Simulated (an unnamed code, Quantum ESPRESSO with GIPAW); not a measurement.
# Telling kinds of oxygen apart in CaMgAl₂Si₈N₈O₉ glass

The model of silicon aluminium oxynitride glass has 29 atoms (CaMgAl₂Si₈N₈O₉). It was melted and quenched by classical molecular dynamics and then relaxed with PBE. Each point is one O atom, with its shielding from a GIPAW calculation (PBE, Quantum ESPRESSO) and its coupling from the field gradient by the unnamed code.

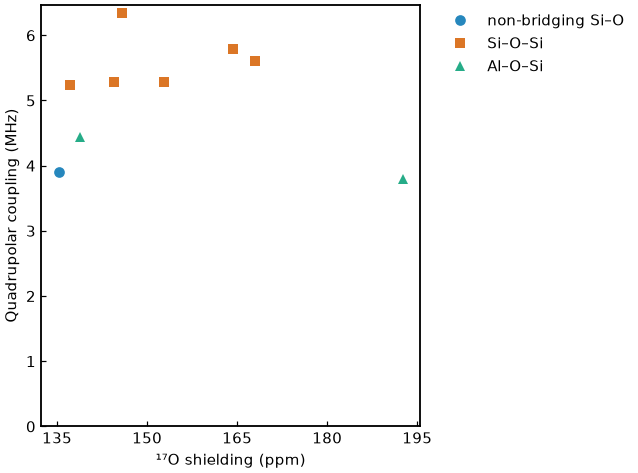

Oxygens in Si–O–Si bridges average 152.1 ppm and oxygens in Al–O–Si bridges 165.7 ppm. They overlap on this axis, so a line's position alone doesn't always tell them apart. Computed so, ¹⁷O couplings come out about 10 to 20 % above those measured in silica. With so few atoms and so fast a quench the model tells how the surroundings show in the spectrum, not how common each is in a real glass.

Measured cost of this study's runs, whether or not they are used above (PBE, CaMgAl2Si8N8O9, 29 atoms, k-mesh 2×2×2), on shared hosts:

| program | run | cutoff | hardware | wall time |
| --- | --- | --- | --- | --- |
| unnamed code | cell relaxation | 420 eV | 4 threads of Arm Neoverse V1 | 70 s |
| unnamed code | SCF and fields at the nuclei | 420 eV | 4 threads of Arm Neoverse V1 | 10 s |

Each time is that of one step. Some steps read the files of earlier runs, which need not all be listed here.

[This study's Quantum ESPRESSO runs used a patched development version (8.0dev).]
